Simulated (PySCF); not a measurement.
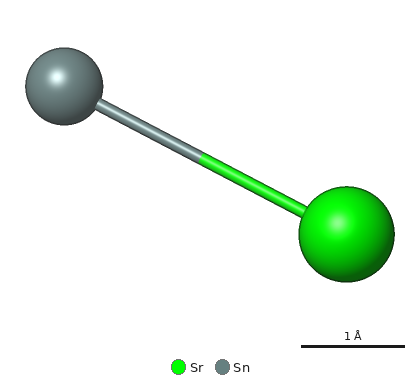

A diatomic species, drawn at its r2SCAN/def2-SVPD (UKS) bond length. Charge 0, triplet. Singly occupied orbitals: π↑↑. Program: PySCF 2.14.0; Sr def2-SVPD with ECP28, Sn def2-SVPD with ECP28; scalar-relativistic core potentials.

Give the equilibrium distance, the harmonic wavenumber and the dissociation energy to ground-configuration atoms with B97-3/def2-SVPD (UKS); PBE/def2-SVPD (UKS); PBE0/def2-SVPD (UKS); TPSSh/def2-SVPD (UKS); r2SCAN/def2-SVPD (UKS); revPBE/def2-SVPD (UKS); wB97X/def2-SVPD (UKS).

The species is SnSr.

| level | r_e (Å) | ω_e (cm⁻¹) | D_e (eV) |
| --- | --- | --- | --- |
| B97-3/def2-SVPD (UKS) | 3.209 | 128 | 1.16 |
| PBE/def2-SVPD (UKS) | 3.163 | 135 | 1.46 |
| PBE0/def2-SVPD (UKS) | 3.170 | 135 | 1.37 |
| TPSSh/def2-SVPD (UKS) | 3.163 | 136 | 1.45 |
| r2SCAN/def2-SVPD (UKS) | 3.166 | 137 | 1.63 |
| revPBE/def2-SVPD (UKS) | 3.187 | 131 | 1.36 |
| wB97X/def2-SVPD (UKS) | 3.164 | 133 | 1.00 |

The determinant isn't a pure spin state (⟨S²⟩ up to 2.52).
